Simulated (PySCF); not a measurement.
# Si$_{2}$PNH$_{8}$: geometry relaxation

Si$_{2}$PNH$_{8}$, SMILES [SiH3]N([SiH3])P, computed with PBE0-D3(BJ)/def2-SVP geometry optimisation, gas phase (PySCF 2.14.0).

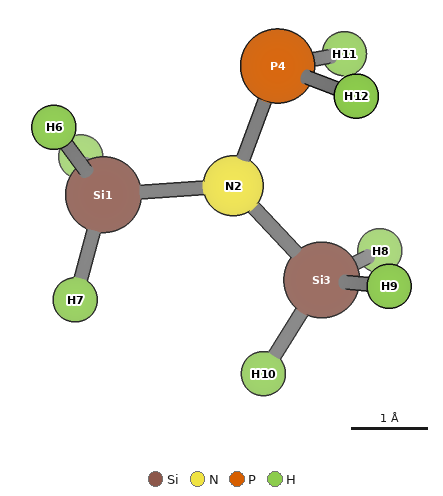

**Figure 1.** The input geometry (ball-and-stick view, seen at a tilt; atoms are numbered from 1 in the order of the input). Bond lengths as drawn: H–P 1.38 to 1.42 Å, H–Si 1.44 to 1.50 Å, N–P 1.73 Å and N–Si 1.74 Å.

The input
```
{"job": {"xc": "PBE0", "basis": "def2-SVP", "d3": "d3bj", "grid": 2, "kind": "geom", "shake": 0.01}, "charge": 0, "multiplicity": 1}
Si    -1.065350     0.558058     1.337565
N      0.095543     0.212234     0.092782
Si     0.470168    -1.380911    -0.508022
P      0.683283     1.583084    -0.789141
H     -2.410802     0.755881     0.713824
H     -0.637904     1.822920     1.967489
H     -1.080122    -0.560209     2.243785
H     -0.117986    -1.561603    -1.819123
H      1.947998    -1.429141    -0.603863
H     -0.029382    -2.318375     0.497897
H      0.226126     1.180027    -2.068541
H      1.956918     1.110451    -1.047652
```

The first line tells a small driver script what to run in PySCF; the rest is the geometry in Å.

Run as:
```bash
OMP_NUM_THREADS=1 python <driver script> task.json out
```

The program's output
```
step   0  E = -979.14414855  max force = 0.022232
step   1  E = -979.15037653  max force = 0.004141
step   2  E = -979.15060682  max force = 0.001082
step   3  E = -979.15064302  max force = 0.000889
step   4  E = -979.15067336  max force = 0.000717
step   5  E = -979.15071886  max force = 0.000901
step   6  E = -979.15074748  max force = 0.000664
step   7  E = -979.15077701  max force = 0.000379
step   8  E = -979.15080759  max force = 0.000584
step   9  E = -979.15085247  max force = 0.001000
step  10  E = -979.15090090  max force = 0.001015
step  11  E = -979.15093001  max force = 0.000745
step  12  E = -979.15093683  max force = 0.000263
optimisation converged
```

Trajectory as extended XYZ (Å, eV, eV/Å), 13 frames, from step=0 to step=12
```
12
Properties=species:S:1:pos:R:3:forces:R:3 step=0 energy=-26643.86940
Si   -1.0654    0.5581    1.3376   -0.1747   0.6760  -0.8083
N     0.0955    0.2122    0.0928    0.1419   0.1255   0.0576
Si    0.4702   -1.3809   -0.5080    0.5023   0.7197   0.6761
P     0.6833    1.5831   -0.7891   -0.9030   0.3202   0.2743
H    -2.4108    0.7559    0.7138   -0.1701   0.0030   0.2115
H    -0.6379    1.8229    1.9675   -0.0351   0.2176   0.3079
H    -1.0801   -0.5602    2.2438   -0.1255  -0.7583   0.7640
H    -0.1180   -1.5616   -1.8191   -0.3641  -0.3186  -0.8331
H     1.9480   -1.4291   -0.6039    0.2588  -0.2571  -0.1402
H    -0.0294   -2.3184    0.4979   -0.2057  -0.5717   0.2179
H     0.2261    1.1800   -2.0685   -0.0679   0.1275  -0.5062
H     1.9569    1.1104   -1.0476    1.1432  -0.2837  -0.2217
12
Properties=species:S:1:pos:R:3:forces:R:3 step=1 energy=-26644.03887
Si   -1.0856    0.5938    1.3172   -0.0781   0.1142   0.1340
N     0.0805    0.2367    0.0536    0.0352  -0.0361  -0.0631
Si    0.4939   -1.3801   -0.4876   -0.0587  -0.1708  -0.0624
P     0.6649    1.5867   -0.8795    0.0879  -0.0323  -0.2130
H    -2.4794    0.7930    0.8018    0.0610   0.0015  -0.0461
H    -0.6772    1.8417    2.0331    0.0104  -0.0454  -0.0555
H    -1.1199   -0.5488    2.2735    0.0418  -0.0621  -0.0095
H    -0.1034   -1.6622   -1.8313    0.0064   0.0371  -0.0120
H     1.9783   -1.5166   -0.6219   -0.0292   0.0469   0.0536
H    -0.0361   -2.3933    0.4776    0.0390   0.0809   0.0212
H     0.2547    1.1947   -2.2102    0.0382   0.0260   0.1861
H     2.0163    1.1430   -1.1168   -0.1540   0.0400   0.0667
12
Properties=species:S:1:pos:R:3:forces:R:3 step=2 energy=-26644.04513
Si   -1.0817    0.5911    1.3159   -0.0119   0.0163   0.0556
N     0.0781    0.2390    0.0454   -0.0145  -0.0191  -0.0221
Si    0.4848   -1.3815   -0.4895   -0.0195  -0.0348  -0.0284
P     0.6597    1.5915   -0.8855    0.0059  -0.0330  -0.0284
H    -2.4690    0.7939    0.7916    0.0006   0.0098  -0.0079
H    -0.6644    1.8327    2.0303    0.0030   0.0013  -0.0008
H    -1.1042   -0.5668    2.2573    0.0043  -0.0047  -0.0066
H    -0.1090   -1.6666   -1.8342    0.0092   0.0121   0.0006
H     1.9692   -1.5063   -0.6087    0.0096  -0.0014   0.0107
H    -0.0425   -2.3740    0.4937    0.0109   0.0134   0.0113
H     0.2589    1.1856   -2.2049    0.0103   0.0128   0.0066
H     2.0074    1.1500   -1.1023   -0.0081   0.0273   0.0092
12
Properties=species:S:1:pos:R:3:forces:R:3 step=3 energy=-26644.04612
Si   -1.0823    0.5921    1.3180    0.0151  -0.0057   0.0110
N     0.0713    0.2339    0.0417   -0.0074   0.0017  -0.0457
Si    0.4826   -1.3861   -0.4927   -0.0005   0.0083   0.0090
P     0.6513    1.5880   -0.8889   -0.0304   0.0116   0.0246
H    -2.4687    0.8043    0.7955   -0.0025   0.0073   0.0027
H    -0.6540    1.8307    2.0303    0.0008   0.0018   0.0085
H    -1.1053   -0.5689    2.2561   -0.0044   0.0037  -0.0040
H    -0.1071   -1.6724   -1.8385    0.0055   0.0031   0.0019
H     1.9684   -1.5041   -0.6057    0.0044  -0.0089  -0.0006
H    -0.0403   -2.3743    0.4962   -0.0004  -0.0079   0.0031
H     0.2662    1.1806   -2.2105    0.0015  -0.0127  -0.0153
H     2.0051    1.1649   -1.0921    0.0182  -0.0022   0.0047
12
Properties=species:S:1:pos:R:3:forces:R:3 step=4 energy=-26644.04694
Si   -1.0821    0.5934    1.3191    0.0315  -0.0145  -0.0195
N     0.0627    0.2309    0.0345   -0.0201   0.0019  -0.0280
Si    0.4807   -1.3893   -0.4953    0.0165   0.0325   0.0368
P     0.6381    1.5867   -0.8957   -0.0360   0.0180   0.0256
H    -2.4688    0.8200    0.8033   -0.0013   0.0047   0.0063
H    -0.6403    1.8258    2.0343    0.0001  -0.0012   0.0120
H    -1.1077   -0.5723    2.2510   -0.0089   0.0049   0.0006
H    -0.1040   -1.6791   -1.8419   -0.0004  -0.0041  -0.0013
H     1.9678   -1.5030   -0.6034   -0.0018  -0.0075  -0.0058
H    -0.0379   -2.3747    0.4986   -0.0077  -0.0129  -0.0074
H     0.2775    1.1657   -2.2196    0.0031  -0.0137  -0.0170
H     2.0012    1.1845   -1.0756    0.0250  -0.0083  -0.0024
12
Properties=species:S:1:pos:R:3:forces:R:3 step=5 energy=-26644.04818
Si   -1.0803    0.5954    1.3201    0.0362  -0.0099  -0.0411
N     0.0450    0.2272    0.0188   -0.0306   0.0008   0.0045
Si    0.4779   -1.3935   -0.4968    0.0380   0.0394   0.0463
P     0.6097    1.5852   -0.9139   -0.0231   0.0181   0.0065
H    -2.4672    0.8551    0.8210    0.0007   0.0016   0.0045
H    -0.6106    1.8104    2.0476    0.0006  -0.0051   0.0139
H    -1.1164   -0.5814    2.2371   -0.0092   0.0028   0.0036
H    -0.0968   -1.6935   -1.8449   -0.0068  -0.0115  -0.0043
H     1.9665   -1.5007   -0.5964   -0.0058  -0.0013  -0.0081
H    -0.0358   -2.3754    0.5034   -0.0153  -0.0115  -0.0171
H     0.3037    1.1320   -2.2410    0.0008  -0.0103  -0.0045
H     1.9914    1.2277   -1.0457    0.0146  -0.0131  -0.0043
12
Properties=species:S:1:pos:R:3:forces:R:3 step=6 energy=-26644.04896
Si   -1.0787    0.5984    1.3207    0.0211  -0.0093  -0.0294
N     0.0317    0.2248    0.0087   -0.0280  -0.0008   0.0229
Si    0.4792   -1.3946   -0.4965    0.0315   0.0220   0.0342
P     0.5879    1.5827   -0.9283    0.0003   0.0098  -0.0152
H    -2.4638    0.8871    0.8333    0.0029   0.0026  -0.0001
H    -0.5865    1.7966    2.0620    0.0021  -0.0066   0.0094
H    -1.1291   -0.5869    2.2258   -0.0059  -0.0012   0.0026
H    -0.0861   -1.7028   -1.8468   -0.0054  -0.0080  -0.0030
H     1.9688   -1.4952   -0.5889   -0.0052   0.0037  -0.0039
H    -0.0344   -2.3779    0.5024   -0.0134  -0.0060  -0.0129
H     0.3179    1.1037   -2.2543   -0.0022   0.0000   0.0009
H     1.9802    1.2530   -1.0289    0.0023  -0.0063  -0.0053
12
Properties=species:S:1:pos:R:3:forces:R:3 step=7 energy=-26644.04976
Si   -1.0762    0.6008    1.3210   -0.0035   0.0032  -0.0010
N     0.0189    0.2241   -0.0013   -0.0106   0.0019   0.0195
Si    0.4827   -1.3943   -0.4919    0.0189  -0.0079   0.0026
P     0.5656    1.5802   -0.9470    0.0148  -0.0034  -0.0194
H    -2.4562    0.9275    0.8440    0.0040   0.0051  -0.0042
H    -0.5578    1.7741    2.0848    0.0022  -0.0049   0.0038
H    -1.1490   -0.5971    2.2079   -0.0011  -0.0037  -0.0028
H    -0.0693   -1.7127   -1.8458   -0.0002  -0.0007  -0.0012
H     1.9734   -1.4874   -0.5729   -0.0012   0.0038   0.0026
H    -0.0364   -2.3791    0.5027   -0.0043   0.0031  -0.0037
H     0.3252    1.0764   -2.2695   -0.0067   0.0064   0.0070
H     1.9662    1.2761   -1.0227   -0.0123  -0.0029  -0.0033
12
Properties=species:S:1:pos:R:3:forces:R:3 step=8 energy=-26644.05060
Si   -1.0741    0.6051    1.3222   -0.0232   0.0038   0.0267
N     0.0070    0.2224   -0.0081    0.0068   0.0035   0.0049
Si    0.4908   -1.3934   -0.4859   -0.0040  -0.0300  -0.0177
P     0.5434    1.5754   -0.9650    0.0233  -0.0134  -0.0161
H    -2.4440    0.9794    0.8517    0.0047   0.0081  -0.0071
H    -0.5260    1.7468    2.1136    0.0023  -0.0023  -0.0025
H    -1.1796   -0.6068    2.1864    0.0017  -0.0061  -0.0068
H    -0.0427   -1.7205   -1.8456    0.0056   0.0093   0.0010
H     1.9828   -1.4760   -0.5503    0.0024   0.0020   0.0086
H    -0.0363   -2.3821    0.5003    0.0060   0.0087   0.0088
H     0.3175    1.0510   -2.2818   -0.0085   0.0126   0.0044
H     1.9484    1.2874   -1.0282   -0.0174   0.0038  -0.0043
12
Properties=species:S:1:pos:R:3:forces:R:3 step=9 energy=-26644.05182
Si   -1.0707    0.6102    1.3237   -0.0378   0.0097   0.0514
N    -0.0077    0.2205   -0.0173    0.0259   0.0076  -0.0265
Si    0.5048   -1.3922   -0.4730   -0.0203  -0.0453  -0.0388
P     0.5121    1.5685   -0.9920    0.0164  -0.0202   0.0051
H    -2.4177    1.0649    0.8597    0.0048   0.0093  -0.0081
H    -0.4773    1.6950    2.1620    0.0014   0.0019  -0.0064
H    -1.2345   -0.6246    2.1456    0.0030  -0.0051  -0.0100
H     0.0037   -1.7310   -1.8425    0.0102   0.0171   0.0024
H     1.9985   -1.4600   -0.5063    0.0060  -0.0042   0.0128
H    -0.0364   -2.3839    0.5024    0.0171   0.0133   0.0200
H     0.2916    1.0232   -2.3007   -0.0090   0.0116   0.0015
H     1.9209    1.2981   -1.0524   -0.0176   0.0043  -0.0034
12
Properties=species:S:1:pos:R:3:forces:R:3 step=10 energy=-26644.05314
Si   -1.0672    0.6163    1.3260   -0.0339   0.0016   0.0522
N    -0.0219    0.2166   -0.0256    0.0265   0.0095  -0.0474
Si    0.5239   -1.3919   -0.4577   -0.0271  -0.0363  -0.0350
P     0.4779    1.5594   -1.0184    0.0067  -0.0166   0.0209
H    -2.3777    1.1695    0.8661    0.0042   0.0067  -0.0074
H    -0.4240    1.6280    2.2182    0.0016   0.0037  -0.0071
H    -1.3081   -0.6402    2.0942    0.0013  -0.0026  -0.0066
H     0.0630   -1.7399   -1.8389    0.0095   0.0182   0.0033
H     2.0187   -1.4428   -0.4517    0.0056  -0.0080   0.0120
H    -0.0308   -2.3860    0.5073    0.0192   0.0111   0.0242
H     0.2459    1.0003   -2.3188   -0.0057   0.0078  -0.0048
H     1.8875    1.2992   -1.0915   -0.0079   0.0049  -0.0043
12
Properties=species:S:1:pos:R:3:forces:R:3 step=11 energy=-26644.05393
Si   -1.0647    0.6178    1.3269   -0.0155   0.0035   0.0241
N    -0.0279    0.2148   -0.0316    0.0140   0.0024  -0.0383
Si    0.5363   -1.3924   -0.4461   -0.0132  -0.0112  -0.0181
P     0.4595    1.5557   -1.0326   -0.0047  -0.0071   0.0251
H    -2.3452    1.2367    0.8675    0.0008   0.0021  -0.0021
H    -0.3927    1.5780    2.2544    0.0010   0.0021  -0.0026
H    -1.3597   -0.6506    2.0557   -0.0002   0.0018  -0.0021
H     0.1017   -1.7455   -1.8340    0.0042   0.0081   0.0016
H     2.0313   -1.4365   -0.4124    0.0029  -0.0071   0.0052
H    -0.0257   -2.3829    0.5182    0.0120   0.0050   0.0134
H     0.2070    0.9986   -2.3299   -0.0020   0.0002  -0.0042
H     1.8672    1.2951   -1.1268    0.0008   0.0002  -0.0019
12
Properties=species:S:1:pos:R:3:forces:R:3 step=12 energy=-26644.05411
Si   -1.0648    0.6177    1.3267   -0.0011   0.0019   0.0014
N    -0.0281    0.2135   -0.0328    0.0017  -0.0060  -0.0135
Si    0.5387   -1.3938   -0.4451   -0.0044   0.0026   0.0010
P     0.4579    1.5557   -1.0315   -0.0023   0.0011   0.0108
H    -2.3389    1.2482    0.8654   -0.0004   0.0000   0.0005
H    -0.3880    1.5699    2.2590    0.0005   0.0005   0.0002
H    -1.3703   -0.6516    2.0493   -0.0004   0.0010  -0.0004
H     0.1071   -1.7474   -1.8333    0.0001   0.0009   0.0003
H     2.0338   -1.4381   -0.4076    0.0007  -0.0019  -0.0003
H    -0.0207   -2.3814    0.5237    0.0036   0.0000   0.0033
H     0.1964    1.0047   -2.3299   -0.0005  -0.0001  -0.0026
H     1.8641    1.2913   -1.1346    0.0025   0.0000  -0.0008
```

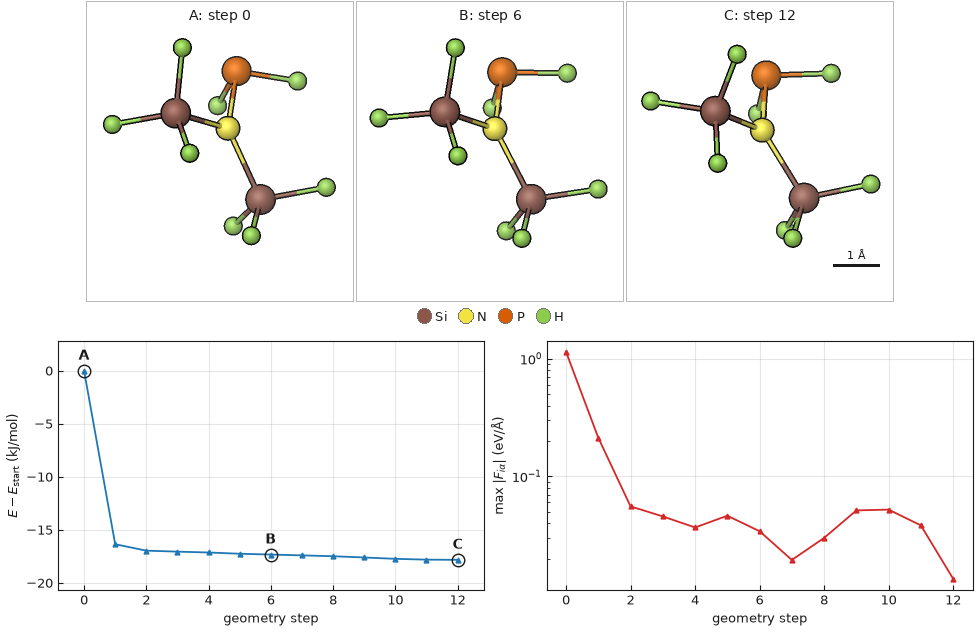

**Figure 2.** Frames of the relaxation (ball-and-stick view, seen at a tilt) above the curves, on which the letters mark them (steps are counted from 0).

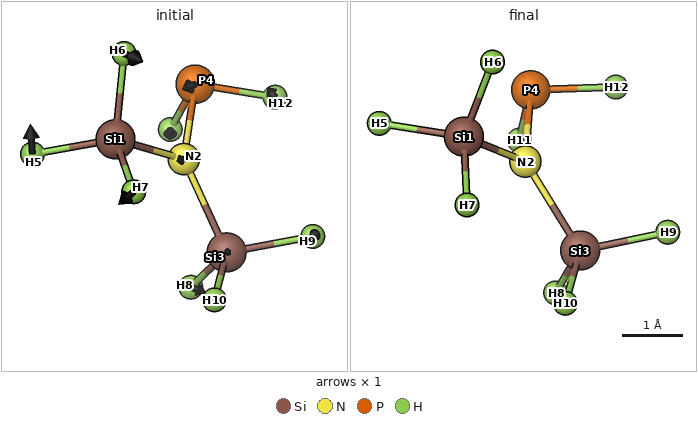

**Figure 3.** Before (left) and after (right) the relaxation, at one scale (ball-and-stick view, seen at a tilt). The black arrows give the displacements, at true length. Over 12 geometry steps the energy falls by 17.8 kJ/mol. Largest force component: 1.1 eV/Å at the start, 0.013 eV/Å at the end. The atom that moves furthest after the best rigid fit is H5 (0.52 Å). Largest moves by element: H 0.52 Å, P 0.30 Å, N 0.16 Å, Si 0.10 Å. Among the contacts that change: Si1–H7 1.439 → 1.492 Å, P4–H12 1.383 → 1.435 Å, Si3–H8 1.448 → 1.496 Å, Si3–H10 1.463 → 1.492 Å. Among the angles that change: N2–Si1–H6 106.4° → 111.2°, N2–Si3–H9 105.4° → 110.1°, H6–Si1–H7 113.6° → 109.4°. (Atoms are counted from 1 in the order of the input.)

Results in brief

```json
{"quantity": "outcome", "value": "converged"}
{"quantity": "total energy", "value": "−979.150937 hartree"}
{"quantity": "dipole moment", "value": "0.70 D"}
{"quantity": "point group", "value": "Cs"}
{"quantity": "hardware", "value": "1 CPU thread, shared host"}
{"quantity": "wall time", "value": "74 s"}
{"quantity": "peak memory", "value": "0.58 GiB"}
```

Hardware used: one thread of Arm Neoverse V2. The machine was shared with other jobs.
